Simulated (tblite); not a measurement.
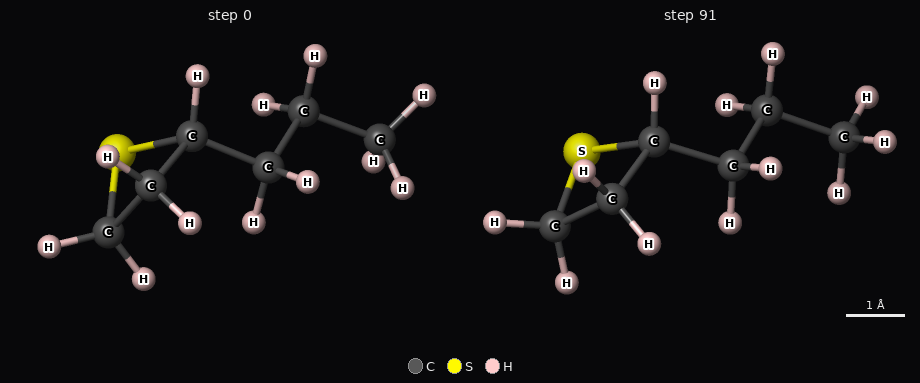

The structure of C6H12S before (left) and after (right) a relaxation, at one scale.

A ball-and-stick model, seen at a tilt.

Computed with GFN2-xTB geometry optimisation, gas phase in tblite. 

### Summarise the run.

After 91 geometry steps the energy has fallen by 53.7 kJ/mol. The largest move after the best rigid fit is that of an H atom, 0.92 Å. Largest moves by element: H 0.92 Å, C 0.26 Å, S 0.10 Å. Some distances before and after: C–H 1.134 → 1.093 Å, C–C 1.492 → 1.523 Å, C–S 1.815 → 1.845 Å, C–H 1.117 → 1.088 Å. Among the angles between lasting bonds that change: C–C–H 115.5° → 108.6°, H–C–H 116.9° → 109.9°, H–C–H 115.0° → 108.5°. Groups turn about C–C by about 45°.

Time and hardware: the GFN2-xTB geometry optimisation behind this (19 atoms in its input) took 0.63 s of wall time on one thread of Arm Neoverse V1, with a peak memory of 0.23 GiB. The host was shared, so the time is rough.
